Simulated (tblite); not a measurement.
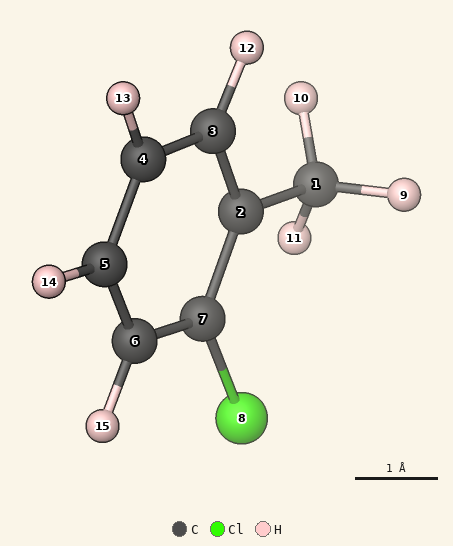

Figure 1. The structure as given in the input (ball-and-stick view, seen at a tilt; atoms are numbered from 1 in the order of the input). Bond lengths as drawn: C–C 1.36 to 1.48 Å, C–Cl 1.75 Å and C–H 1.08 to 1.14 Å.

Run report: C₇H₇Cl, geometry relaxation

C₇H₇Cl (2-chlorotoluene), computed with GFN2-xTB geometry optimisation, gas phase (tblite 0.8.0).

The input
```
{"job": {"kind": "relax", "xc": "GFN2-xTB", "basis": "xTB"}, "charge": 0, "multiplicity": 1}
C     -2.130500    -0.327600    -0.127600
C     -0.665500    -0.129400    -0.058900
C      0.193500    -1.241300    -0.006900
C      1.533900    -1.015400     0.048700
C      2.070900     0.250800     0.134400
C      1.184000     1.316200     0.085200
C     -0.174200     1.175100     0.004000
Cl    -1.269000     2.541500    -0.016100
H     -2.553100    -0.449800     0.919000
H     -2.334800    -1.239700    -0.730100
H     -2.554600     0.540100    -0.662300
H     -0.264400    -2.251300    -0.053000
H      2.190600    -1.866000     0.107300
H      3.153700     0.365000     0.175800
H      1.610500     2.347800     0.136800
```

The first line tells a small driver script what to run in tblite; the rest is the geometry in Å.

Machine: 1 CPU thread, shared host.

Launched with:
```bash
OMP_NUM_THREADS=1 python <driver script> task.json out
```

What the program printed
```
step      E/eV     max force
  0    -628.38537    2.664
  1    -628.53199    1.067
  2    -628.58968    0.557
  3    -628.62206    0.438
  4    -628.63725    0.382
  5    -628.64846    0.219
  6    -628.65419    0.212
  7    -628.66012    0.191
  8    -628.66422    0.182
  9    -628.66663    0.117
 10    -628.66766    0.083
 11    -628.66821    0.050
 12    -628.66859    0.046
 13    -628.66885    0.033
 14    -628.66899    0.033
 15    -628.66909    0.033
 16    -628.66921    0.036
 17    -628.66933    0.026
 18    -628.66945    0.023
 19    -628.66955    0.022
 20    -628.66967    0.030
 21    -628.66980    0.034
 22    -628.66993    0.025
 23    -628.67007    0.033
 24    -628.67022    0.032
 25    -628.67035    0.032
 26    -628.67045    0.026
 27    -628.67054    0.030
 28    -628.67065    0.033
 29    -628.67083    0.040
 30    -628.67113    0.060
 31    -628.67151    0.064
 32    -628.67191    0.054
 33    -628.67238    0.071
 34    -628.67304    0.093
 35    -628.67404    0.109
 36    -628.67522    0.109
 37    -628.67622    0.094
 38    -628.67590    0.105
 39    -628.67719    0.072
 40    -628.67753    0.055
 41    -628.67844    0.058
 42    -628.67894    0.041
 43    -628.67928    0.065
 44    -628.67947    0.047
 45    -628.67966    0.047
 46    -628.68010    0.066
 47    -628.68042    0.051
 48    -628.68093    0.049
 49    -628.68168    0.050
 50    -628.68276    0.050
 51    -628.68254    0.169
 52    -628.68239    0.148
 53    -628.68347    0.045
 54    -628.68369    0.040
 55    -628.68391    0.029
 56    -628.68402    0.020
 57    -628.68426    0.027
 58    -628.68432    0.028
 59    -628.68454    0.032
 60    -628.68461    0.030
 61    -628.68466    0.017
 62    -628.68470    0.016
 63    -628.68476    0.015
 64    -628.68482    0.017
 65    -628.68487    0.017
 66    -628.68490    0.014
 67    -628.68492    0.011
 68    -628.68494    0.009
```

Trajectory as extended XYZ (Å, eV, eV/Å), 15 of the 69 frames kept, from step=0 to step=68
```
15
Properties=species:S:1:pos:R:3:forces:R:3 step=0 energy=-628.38537
C    -2.1305   -0.3276   -0.1276   -0.8120  -0.5640  -0.0410
C    -0.6655   -0.1294   -0.0589   -0.2040  -0.3210   0.2750
C     0.1935   -1.2413   -0.0069   -1.5420   0.4410  -0.2920
C     1.5339   -1.0154    0.0487    1.0020  -0.8360   0.3970
C     2.0709    0.2508    0.1344   -0.3310   0.1340  -0.3170
C     1.1840    1.3162    0.0852    1.6840   2.0520   0.2290
C    -0.1742    1.1751    0.0040   -0.1650  -0.9140  -0.0320
Cl   -1.2690    2.5415   -0.0161    0.5340  -0.2350   0.0250
H    -2.5531   -0.4498    0.9190    0.2670   0.2420  -1.3430
H    -2.3348   -1.2397   -0.7301   -0.1340   0.5070   0.5770
H    -2.5546    0.5401   -0.6623   -0.2120  -0.5410   0.5480
H    -0.2644   -2.2513   -0.0530    0.5420   0.8400   0.0550
H     2.1906   -1.8660    0.1073    0.2300  -0.1830  -0.0830
H     3.1537    0.3650    0.1758   -0.4770   0.2290   0.0480
H     1.6105    2.3478    0.1368   -0.3820  -0.8490  -0.0460
15
Properties=species:S:1:pos:R:3:forces:R:3 step=5 energy=-628.64846
C    -2.1497   -0.3423   -0.1448   -0.1420  -0.0220   0.0150
C    -0.6835   -0.1321   -0.0452    0.0890  -0.0100  -0.1070
C     0.1808   -1.2147   -0.0169    0.0320  -0.0880   0.0730
C     1.5450   -1.0362    0.0740    0.0970   0.0490  -0.0510
C     2.0573    0.2480    0.1140    0.1330   0.0470   0.0830
C     1.2206    1.3491    0.0919    0.0560   0.0890  -0.0060
C    -0.1444    1.1463    0.0109   -0.0050   0.0300   0.0370
Cl   -1.2069    2.5136   -0.0126    0.0790   0.1630   0.0240
H    -2.5664   -0.4371    0.8549   -0.1420  -0.0230   0.0530
H    -2.3673   -1.2445   -0.7058   -0.0820  -0.0720  -0.0090
H    -2.6044    0.5132   -0.6291   -0.2080  -0.0050  -0.0680
H    -0.2357   -2.2077   -0.0515   -0.0250  -0.1030  -0.0230
H     2.2112   -1.8869    0.1005   -0.0450   0.0360  -0.0030
H     3.1207    0.3898    0.1798    0.1780   0.0750   0.0000
H     1.6140    2.3576    0.1363   -0.0150  -0.1660  -0.0180
15
Properties=species:S:1:pos:R:3:forces:R:3 step=10 energy=-628.66766
C    -2.1685   -0.3460   -0.1485    0.0160  -0.0030   0.0140
C    -0.6894   -0.1338   -0.0558   -0.0090   0.0120   0.0420
C     0.1859   -1.2147   -0.0118   -0.0210   0.0630  -0.0500
C     1.5548   -1.0287    0.0731   -0.0270  -0.0290   0.0110
C     2.0783    0.2528    0.1224   -0.0040  -0.0120  -0.0110
C     1.2296    1.3449    0.0938   -0.0130  -0.0360   0.0130
C    -0.1384    1.1428    0.0145   -0.0260   0.0240  -0.0340
Cl   -1.1740    2.5364   -0.0066    0.0440  -0.0020   0.0080
H    -2.5948   -0.4392    0.8500    0.0020  -0.0110   0.0360
H    -2.3910   -1.2558   -0.6999   -0.0020  -0.0120   0.0000
H    -2.6518    0.4979   -0.6339    0.0120  -0.0300  -0.0420
H    -0.2279   -2.2133   -0.0548    0.0590   0.0350   0.0000
H     2.2123   -1.8861    0.0986   -0.0150   0.0360   0.0040
H     3.1451    0.4092    0.1810   -0.0160  -0.0260   0.0040
H     1.6209    2.3496    0.1341    0.0000  -0.0080   0.0050
15
Properties=species:S:1:pos:R:3:forces:R:3 step=15 energy=-628.66909
C    -2.1707   -0.3479   -0.1460    0.0060  -0.0020  -0.0030
C    -0.6923   -0.1307   -0.0536   -0.0110  -0.0040  -0.0110
C     0.1850   -1.2090   -0.0166   -0.0030  -0.0020   0.0050
C     1.5531   -1.0275    0.0727   -0.0060  -0.0010  -0.0090
C     2.0785    0.2518    0.1224   -0.0020   0.0030  -0.0010
C     1.2291    1.3423    0.0945   -0.0040   0.0060  -0.0060
C    -0.1393    1.1450    0.0119   -0.0030  -0.0040   0.0090
Cl   -1.1661    2.5420   -0.0049   -0.0030   0.0190   0.0000
H    -2.5969   -0.4406    0.8538    0.0050   0.0100  -0.0140
H    -2.3916   -1.2590   -0.6972    0.0170  -0.0100   0.0270
H    -2.6539    0.4911   -0.6407    0.0030  -0.0170   0.0030
H    -0.2200   -2.2097   -0.0563   -0.0110  -0.0020  -0.0130
H     2.2101   -1.8834    0.0991   -0.0020  -0.0140  -0.0010
H     3.1450    0.4057    0.1823    0.0040  -0.0080   0.0090
H     1.6211    2.3459    0.1350    0.0110   0.0260   0.0060
15
Properties=species:S:1:pos:R:3:forces:R:3 step=19 energy=-628.66955
C    -2.1701   -0.3498   -0.1454    0.0030   0.0020   0.0000
C    -0.6930   -0.1288   -0.0551    0.0110   0.0090   0.0150
C     0.1840   -1.2075   -0.0180   -0.0060  -0.0020  -0.0180
C     1.5519   -1.0271    0.0703   -0.0030  -0.0010   0.0090
C     2.0772    0.2524    0.1218    0.0070  -0.0060   0.0020
C     1.2291    1.3444    0.0932    0.0110  -0.0040   0.0170
C    -0.1399    1.1472    0.0131    0.0090   0.0090  -0.0140
Cl   -1.1628    2.5487   -0.0040   -0.0080  -0.0200   0.0010
H    -2.5970   -0.4379    0.8539    0.0040   0.0160   0.0080
H    -2.3869   -1.2662   -0.6886    0.0050  -0.0120   0.0060
H    -2.6549    0.4846   -0.6450   -0.0110  -0.0040  -0.0130
H    -0.2199   -2.2084   -0.0615   -0.0210   0.0010  -0.0060
H     2.2069   -1.8851    0.0989   -0.0020   0.0100  -0.0070
H     3.1440    0.4011    0.1855    0.0070   0.0160   0.0000
H     1.6227    2.3485    0.1371   -0.0060  -0.0130  -0.0020
15
Properties=species:S:1:pos:R:3:forces:R:3 step=24 energy=-628.67022
C    -2.1687   -0.3513   -0.1442    0.0000   0.0060   0.0030
C    -0.6921   -0.1241   -0.0554   -0.0140  -0.0140  -0.0230
C     0.1816   -1.2054   -0.0249    0.0070   0.0080   0.0130
C     1.5493   -1.0267    0.0688    0.0060  -0.0060  -0.0100
C     2.0779    0.2515    0.1238   -0.0040   0.0000   0.0110
C     1.2319    1.3450    0.0966   -0.0180  -0.0040  -0.0100
C    -0.1372    1.1508    0.0119   -0.0210  -0.0180   0.0170
Cl   -1.1619    2.5505   -0.0022   -0.0040  -0.0100  -0.0020
H    -2.5952   -0.4255    0.8567    0.0030   0.0180   0.0020
H    -2.3774   -1.2797   -0.6714   -0.0090   0.0170   0.0120
H    -2.6604    0.4714   -0.6571    0.0080  -0.0110  -0.0120
H    -0.2284   -2.2044   -0.0724    0.0140   0.0160  -0.0020
H     2.2026   -1.8852    0.0954    0.0150  -0.0100  -0.0060
H     3.1447    0.4006    0.1905    0.0000  -0.0020   0.0010
H     1.6245    2.3486    0.1399    0.0170   0.0100   0.0050
15
Properties=species:S:1:pos:R:3:forces:R:3 step=29 energy=-628.67083
C    -2.1682   -0.3512   -0.1427   -0.0130  -0.0050  -0.0030
C    -0.6927   -0.1230   -0.0594    0.0200   0.0040   0.0170
C     0.1821   -1.2027   -0.0295    0.0080  -0.0190  -0.0100
C     1.5501   -1.0279    0.0656    0.0050   0.0160   0.0020
C     2.0770    0.2509    0.1275    0.0020   0.0080  -0.0110
C     1.2306    1.3450    0.0988    0.0220   0.0030   0.0140
C    -0.1391    1.1515    0.0147    0.0360   0.0110  -0.0120
Cl   -1.1652    2.5485   -0.0009   -0.0130   0.0110   0.0030
H    -2.5923   -0.4047    0.8604   -0.0090   0.0200  -0.0010
H    -2.3750   -1.2893   -0.6509   -0.0250  -0.0200   0.0060
H    -2.6624    0.4575   -0.6740    0.0090   0.0180  -0.0070
H    -0.2306   -2.1990   -0.0833    0.0110  -0.0360   0.0010
H     2.2034   -1.8876    0.0894   -0.0080   0.0160  -0.0030
H     3.1442    0.4002    0.1958   -0.0180   0.0020   0.0000
H     1.6292    2.3478    0.1447   -0.0280  -0.0280   0.0040
15
Properties=species:S:1:pos:R:3:forces:R:3 step=34 energy=-628.67304
C    -2.1689   -0.3498   -0.1412    0.0240   0.0170   0.0130
C    -0.6894   -0.1258   -0.0650   -0.0320  -0.0330  -0.0290
C     0.1866   -1.2057   -0.0484   -0.0240   0.0020   0.0000
C     1.5543   -1.0283    0.0540   -0.0250  -0.0080  -0.0240
C     2.0761    0.2503    0.1328    0.0020  -0.0040   0.0150
C     1.2295    1.3436    0.1131   -0.0390  -0.0030  -0.0230
C    -0.1390    1.1517    0.0187   -0.0540  -0.0520  -0.0050
Cl   -1.1816    2.5417    0.0057    0.0780  -0.0500   0.0120
H    -2.5900   -0.3148    0.8643   -0.0320   0.0070  -0.0190
H    -2.3932   -1.3229   -0.5742    0.0360   0.0390   0.0330
H    -2.6556    0.4229   -0.7330    0.0420  -0.0110   0.0040
H    -0.2198   -2.2048   -0.1155    0.0000   0.0120   0.0050
H     2.2093   -1.8865    0.0654    0.0010   0.0100   0.0070
H     3.1404    0.4030    0.2133    0.0420   0.0010  -0.0080
H     1.6325    2.3412    0.1660   -0.0190   0.0740   0.0190
15
Properties=species:S:1:pos:R:3:forces:R:3 step=39 energy=-628.67719
C    -2.1698   -0.3450   -0.1342   -0.0260  -0.0020   0.0060
C    -0.6904   -0.1384   -0.0761    0.0280   0.0120   0.0430
C     0.1886   -1.2134   -0.0757    0.0390  -0.0050   0.0040
C     1.5549   -1.0260    0.0321    0.0340   0.0030   0.0090
C     2.0750    0.2519    0.1409    0.0090   0.0030  -0.0280
C     1.2244    1.3431    0.1267    0.0180  -0.0170  -0.0040
C    -0.1413    1.1380    0.0205    0.0380   0.0260   0.0180
Cl   -1.1820    2.5221    0.0195   -0.0360   0.0420   0.0100
H    -2.5983   -0.1910    0.8582   -0.0050   0.0030  -0.0560
H    -2.4070   -1.3557   -0.4601    0.0040   0.0560   0.0040
H    -2.6307    0.3742   -0.8093   -0.0090  -0.0530   0.0020
H    -0.2065   -2.2154   -0.1561   -0.0240   0.0020   0.0030
H     2.2149   -1.8797    0.0357    0.0110  -0.0170  -0.0010
H     3.1401    0.4052    0.2332   -0.0230  -0.0140  -0.0110
H     1.6193    2.3462    0.2008   -0.0590  -0.0410   0.0010
15
Properties=species:S:1:pos:R:3:forces:R:3 step=44 energy=-628.67947
C    -2.1688   -0.3409   -0.1289    0.0170  -0.0110  -0.0190
C    -0.6874   -0.1423   -0.0736   -0.0080   0.0140  -0.0020
C     0.1947   -1.2157   -0.0920   -0.0170   0.0070   0.0240
C     1.5616   -1.0281    0.0179   -0.0140   0.0020  -0.0040
C     2.0772    0.2505    0.1399   -0.0050  -0.0020   0.0050
C     1.2228    1.3389    0.1350   -0.0020   0.0020   0.0220
C    -0.1415    1.1343    0.0286   -0.0050   0.0150   0.0140
Cl   -1.1859    2.5183    0.0337   -0.0090  -0.0070   0.0170
H    -2.6081   -0.1025    0.8396   -0.0090   0.0090   0.0030
H    -2.4127   -1.3691   -0.3772   -0.0040  -0.0400  -0.0060
H    -2.6203    0.3204   -0.8653    0.0080   0.0040  -0.0220
H    -0.2044   -2.2154   -0.1851    0.0060  -0.0010   0.0140
H     2.2231   -1.8817    0.0145   -0.0060   0.0110  -0.0080
H     3.1404    0.4039    0.2439    0.0040   0.0030  -0.0270
H     1.6004    2.3454    0.2253    0.0450  -0.0060  -0.0110
15
Properties=species:S:1:pos:R:3:forces:R:3 step=49 energy=-628.68168
C    -2.1675   -0.3435   -0.1301   -0.0350   0.0200   0.0040
C    -0.6880   -0.1396   -0.0711    0.0070  -0.0230   0.0320
C     0.1930   -1.2125   -0.0979    0.0190  -0.0180  -0.0430
C     1.5605   -1.0272    0.0032    0.0150   0.0040   0.0460
C     2.0764    0.2487    0.1421   -0.0050   0.0260  -0.0130
C     1.2219    1.3372    0.1545    0.0020   0.0290  -0.0240
C    -0.1430    1.1367    0.0459    0.0010  -0.0190   0.0030
Cl   -1.1940    2.5151    0.0595    0.0090   0.0020   0.0190
H    -2.6192   -0.0132    0.8057   -0.0160  -0.0180  -0.0110
H    -2.4124   -1.3908   -0.2891    0.0180   0.0270   0.0020
H    -2.6063    0.2515   -0.9291    0.0070  -0.0080  -0.0280
H    -0.2034   -2.2109   -0.2081   -0.0150  -0.0150   0.0290
H     2.2242   -1.8782   -0.0128   -0.0110  -0.0170  -0.0140
H     3.1403    0.4027    0.2388   -0.0040  -0.0020  -0.0190
H     1.6086    2.3401    0.2447    0.0090   0.0130   0.0160
15
Properties=species:S:1:pos:R:3:forces:R:3 step=53 energy=-628.68347
C    -2.1679   -0.3417   -0.1318   -0.0010  -0.0020   0.0060
C    -0.6880   -0.1425   -0.0611    0.0010   0.0070   0.0040
C     0.1943   -1.2142   -0.1022   -0.0060  -0.0020  -0.0030
C     1.5616   -1.0258   -0.0044   -0.0010  -0.0040   0.0100
C     2.0763    0.2503    0.1384    0.0010  -0.0060  -0.0100
C     1.2208    1.3374    0.1663    0.0130   0.0100  -0.0230
C    -0.1440    1.1335    0.0629    0.0090   0.0050   0.0050
Cl   -1.1954    2.5114    0.0876   -0.0020  -0.0020   0.0180
H    -2.6392    0.0556    0.7658   -0.0140  -0.0010   0.0270
H    -2.4131   -1.3959   -0.2213   -0.0020  -0.0130  -0.0120
H    -2.5870    0.1950   -0.9808    0.0060   0.0050  -0.0440
H    -0.2019   -2.2127   -0.2150   -0.0060  -0.0070   0.0200
H     2.2260   -1.8757   -0.0353    0.0010  -0.0180  -0.0030
H     3.1412    0.4018    0.2244    0.0030   0.0150  -0.0060
H     1.6077    2.3396    0.2628   -0.0010   0.0130   0.0120
15
Properties=species:S:1:pos:R:3:forces:R:3 step=58 energy=-628.68432
C    -2.1684   -0.3409   -0.1351    0.0150  -0.0060  -0.0030
C    -0.6886   -0.1410   -0.0515    0.0040  -0.0120   0.0060
C     0.1926   -1.2138   -0.0986    0.0120   0.0000   0.0000
C     1.5608   -1.0260   -0.0095    0.0100   0.0080  -0.0020
C     2.0769    0.2501    0.1317    0.0010   0.0110  -0.0130
C     1.2226    1.3381    0.1717   -0.0120   0.0000   0.0070
C    -0.1432    1.1341    0.0785   -0.0090  -0.0080  -0.0140
Cl   -1.1968    2.5101    0.1166    0.0050   0.0030   0.0160
H    -2.6582    0.0975    0.7328   -0.0040   0.0120   0.0120
H    -2.4129   -1.3980   -0.1806   -0.0010  -0.0260  -0.0060
H    -2.5676    0.1507   -1.0207   -0.0040   0.0200  -0.0190
H    -0.2028   -2.2132   -0.2096   -0.0110   0.0130   0.0130
H     2.2253   -1.8758   -0.0507   -0.0090  -0.0060   0.0060
H     3.1425    0.4038    0.2058    0.0030  -0.0010   0.0000
H     1.6089    2.3404    0.2754    0.0000  -0.0080  -0.0030
15
Properties=species:S:1:pos:R:3:forces:R:3 step=63 energy=-628.68476
C    -2.1680   -0.3425   -0.1383    0.0020   0.0130  -0.0070
C    -0.6886   -0.1424   -0.0508    0.0010   0.0070  -0.0060
C     0.1937   -1.2138   -0.0929   -0.0080  -0.0020   0.0080
C     1.5621   -1.0255   -0.0071   -0.0070  -0.0080   0.0000
C     2.0778    0.2516    0.1260   -0.0020  -0.0100   0.0030
C     1.2216    1.3380    0.1670    0.0050  -0.0020  -0.0010
C    -0.1441    1.1334    0.0752    0.0050   0.0040   0.0110
Cl   -1.1965    2.5099    0.1232   -0.0040   0.0000   0.0030
H    -2.6576    0.0807    0.7376   -0.0050   0.0010   0.0050
H    -2.4137   -1.3987   -0.2044    0.0070   0.0000  -0.0050
H    -2.5650    0.1692   -1.0145   -0.0050  -0.0040   0.0000
H    -0.2059   -2.2125   -0.1923    0.0100  -0.0060  -0.0020
H     2.2231   -1.8782   -0.0430    0.0110   0.0050   0.0040
H     3.1434    0.4070    0.2000   -0.0020  -0.0030  -0.0070
H     1.6089    2.3396    0.2704   -0.0070   0.0060  -0.0050
15
Properties=species:S:1:pos:R:3:forces:R:3 step=68 energy=-628.68494
C    -2.1676   -0.3413   -0.1413   -0.0030  -0.0040   0.0030
C    -0.6885   -0.1416   -0.0510   -0.0010  -0.0040   0.0080
C     0.1927   -1.2144   -0.0868    0.0030  -0.0010  -0.0010
C     1.5612   -1.0266   -0.0029    0.0030   0.0030   0.0060
C     2.0774    0.2509    0.1240    0.0010   0.0060  -0.0010
C     1.2220    1.3380    0.1637    0.0000   0.0050   0.0010
C    -0.1439    1.1340    0.0755    0.0000  -0.0030  -0.0030
Cl   -1.1967    2.5103    0.1257    0.0010  -0.0030   0.0000
H    -2.6574    0.0628    0.7437   -0.0020   0.0020   0.0030
H    -2.4102   -1.3968   -0.2279   -0.0010  -0.0020  -0.0010
H    -2.5679    0.1857   -1.0064    0.0000   0.0040  -0.0050
H    -0.2056   -2.2142   -0.1811   -0.0020   0.0000  -0.0070
H     2.2243   -1.8779   -0.0352   -0.0030  -0.0020   0.0020
H     3.1431    0.4064    0.1931    0.0020  -0.0030  -0.0030
H     1.6085    2.3404    0.2630    0.0030   0.0030  -0.0010
```

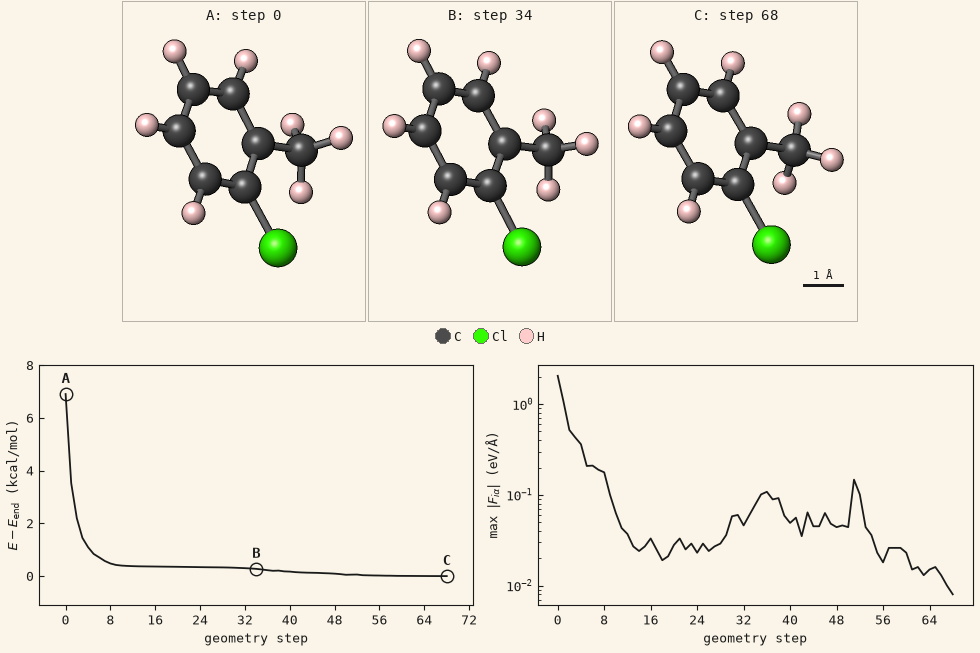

Figure 2. Frames of the relaxation (ball-and-stick view, seen at a tilt) above the curves, on which the letters mark them (steps are counted from 0).

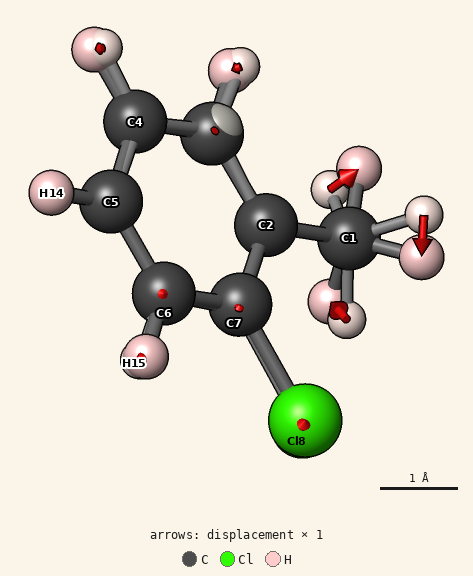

Figure 3. Start (faint) and end (solid) with the displacements as red arrows, at true length (ball-and-stick view, seen at a tilt). The two geometries are laid on each other by the best rigid fit. Over 68 geometry steps the energy falls by 6.91 kcal/mol. The largest force component goes from 2.1 to 0.008 eV/Å. The largest move after the best rigid fit is that of H9, 0.55 Å. Largest moves by element: H 0.55 Å, Cl 0.16 Å, C 0.09 Å. Among the contacts that change: C1–H9 1.135 → 1.089 Å, C6–H15 1.117 → 1.079 Å, C3–H12 1.110 → 1.080 Å, C1–H10 1.112 → 1.086 Å. Among the angles that change: H9–C1–H11 112.8° → 107.5°, C2–C7–C6 116.7° → 121.8°, C5–C6–C7 123.9° → 119.5°. (Atoms are counted from 1 in the order of the input.)

Results in brief

```csv
quantity,value
outcome,converged
total energy,−628.6849 eV
peak memory,0.19 GiB
```

The GFN2-xTB geometry optimisation behind this (15 atoms in its input) took 0.44 s of wall time on one thread of Intel Xeon Platinum 8488C. The machine was shared with other jobs.
